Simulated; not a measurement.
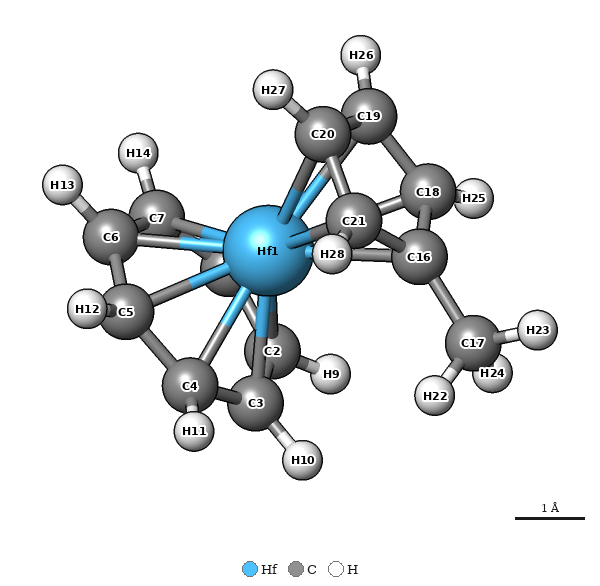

**Figure 1.** The structure as given in the input (ball-and-stick view, seen at a tilt; atoms are numbered from 1 in the order of the input). Sticks mark near contacts.

## C13H14Hf: one change and its effect

System: C13H14Hf (Hf(C7H7)(C5H4Me)), charge −1, multiplicity 2.
Method of the first run: UKS PBE0-D4/def2-SVP.

The geometry comes from this level: PBE-D4/def2-SVP. Text and figures count atoms from 1; the logs count them from 0 in places.

Input, the first run:
```yaml
crystal:
  periodic: [false, false, false]
  atoms:
    - {symbol: Hf, position_ang: [0.052490, 0.439730, 0.225804]}
    - {symbol: C, position_ang: [-1.384385, -0.515937, 1.790259]}
    - {symbol: C, position_ang: [-0.179572, -1.305373, 1.743749]}
    - {symbol: C, position_ang: [1.189483, -0.857945, 1.790448]}
    - {symbol: C, position_ang: [1.691400, 0.488478, 1.890992]}
    - {symbol: C, position_ang: [0.948694, 1.720343, 1.970192]}
    - {symbol: C, position_ang: [-0.478698, 1.909952, 1.970228]}
    - {symbol: C, position_ang: [-1.517289, 0.914763, 1.891084]}
    - {symbol: H, position_ang: [-2.321921, -1.071729, 1.642031]}
    - {symbol: H, position_ang: [-0.322460, -2.380869, 1.561810]}
    - {symbol: H, position_ang: [1.949398, -1.639228, 1.642092]}
    - {symbol: H, position_ang: [2.782956, 0.596393, 1.810922]}
    - {symbol: H, position_ang: [1.550724, 2.640765, 1.945797]}
    - {symbol: H, position_ang: [-0.819528, 2.955640, 1.945740]}
    - {symbol: H, position_ang: [-2.542790, 1.304009, 1.811113]}
    - {symbol: C, position_ang: [-0.102544, -0.869144, -1.923448]}
    - {symbol: C, position_ang: [-0.282200, -2.360384, -1.958466]}
    - {symbol: C, position_ang: [-1.145603, 0.115585, -1.948791]}
    - {symbol: C, position_ang: [-0.547521, 1.416142, -1.991809]}
    - {symbol: C, position_ang: [0.872319, 1.245166, -1.990166]}
    - {symbol: C, position_ang: [1.144511, -0.160176, -1.946009]}
    - {symbol: H, position_ang: [0.555077, -2.885889, -1.458662]}
    - {symbol: H, position_ang: [-0.323480, -2.726144, -3.007518]}
    - {symbol: H, position_ang: [-1.223066, -2.671467, -1.463455]}
    - {symbol: H, position_ang: [-2.222430, -0.099143, -1.948541]}
    - {symbol: H, position_ang: [-1.083999, 2.373181, -2.027660]}
    - {symbol: H, position_ang: [1.620748, 2.047470, -2.024479]}
    - {symbol: H, position_ang: [2.139674, -0.624189, -1.943248]}
basis:
  gaussian: {orbitals: def2-SVP}
total_charge: -1
magnetization: {spin_polarized: true, initial_magnetization: 1}
hamiltonian: {xc: pbe0, dispersion: d4}
scf: {omitted_lower_state_checks: [starts]}
output: {orbitals: {seedname: orbitals}}
```

Launched with:
```bash
dft run in.yaml --threads 4 --pin off --events-out ev --progress --plain --max-ram 6963MiB
```

Hardware: 4 threads of Arm Neoverse V1, 23 GiB of memory available, shared host.

Output (the first run):
```
Functional definition: PBE0
  parameter a = 0.25
  parameter kappa = 0.804
  parameter beta = 0.06672455060314922
  exchange = (1 - a)*pbe_x(kappa = kappa, mu = beta*pi^2/3) + a*exact_x
  correlation = pbe_c(beta = beta)
these checks for a lower state are left out or cut short: starts
3213 factors; their error is unknown
mean field evaluation 1: about -14972.7161 eV, gradient 5.4e1 eV
mean field evaluation 2: about -14943.4617 eV, gradient 9.6e1 eV
mean field evaluation 4: about -14988.7597 eV, gradient 1.8e1 eV
mean field evaluation 8: about -14990.3944 eV, gradient 2.8e-1 eV
mean field evaluation 16: about -14990.4178 eV, gradient 3.6e-3 eV
mean field -14990.41775023 eV, -550.8876914508 hartree, gradient 4.3e-5 eV, S^2 0.759417; 0 other end points of the search recorded, 0 dependent functions left out
reference -14990.41782043 eV, -550.8876940305 hartree; 53, 52 occupied and 231, 232 virtual orbitals, 3213 factors
Total energy: -14991.26030542 eV, -550.9186547832 hartree
Checks for a lower state left out: starts
```

The input of the second run differs as follows (lines with − go, lines with + come):
```diff
-total_charge: -1
+total_charge: 1
```

What does this change do to the results?

The total energies belong to different systems, so their difference says nothing on which is more stable or more accurate. The HOMO goes from 1.84 to −10.11 eV. The LUMO goes from 4.16 to −8.23 eV. On the same kind of shared host the second run took about 13 times as long.

Output (the second run):
```
Functional definition: PBE0
  parameter a = 0.25
  parameter kappa = 0.804
  parameter beta = 0.06672455060314922
  exchange = (1 - a)*pbe_x(kappa = kappa, mu = beta*pi^2/3) + a*exact_x
  correlation = pbe_c(beta = beta)
these checks for a lower state are left out or cut short: starts
3213 factors; their error is unknown
mean field evaluation 1: about -14962.0459 eV, gradient 6.4e1 eV
mean field evaluation 2: about -14942.8534 eV, gradient 9.0e1 eV
mean field evaluation 4: about -14983.9482 eV, gradient 6.2e0 eV
mean field evaluation 8: about -14984.1485 eV, gradient 1.6e-1 eV
mean field evaluation 16: about -14984.1602 eV, gradient 2.2e-3 eV
mean field evaluation 32: about -14984.1669 eV, gradient 7.1e-2 eV
mean field -14984.16713030 eV, -550.6579854053 hartree, gradient 8.1e-6 eV, S^2 0.757917; 0 other end points of the search recorded, 0 dependent functions left out
reference -14984.16718704 eV, -550.6579874904 hartree; 52, 51 occupied and 232, 233 virtual orbitals, 3213 factors
Total energy: -14984.91301428 eV, -550.6853961358 hartree
Checks for a lower state left out: starts
```

The two runs side by side:

| quantity | the first run | the second run |
| --- | --- | --- |
| outcome | converged | converged |
| total energy (hartree) | −550.918655 | −550.685396 |
| HOMO (eV) | 1.84 | −10.11 |
| LUMO (eV) | 4.16 | −8.23 |
| ⟨S²⟩ | 0.759 | 0.758 |
| basis functions | 284 | 284 |
| wall time (shared host) | 50 s | 11 min |

For the first run: The highest filled orbital lies above zero: either the extra electron isn't bound at this level, or the self-interaction error of the functional lifts the level.
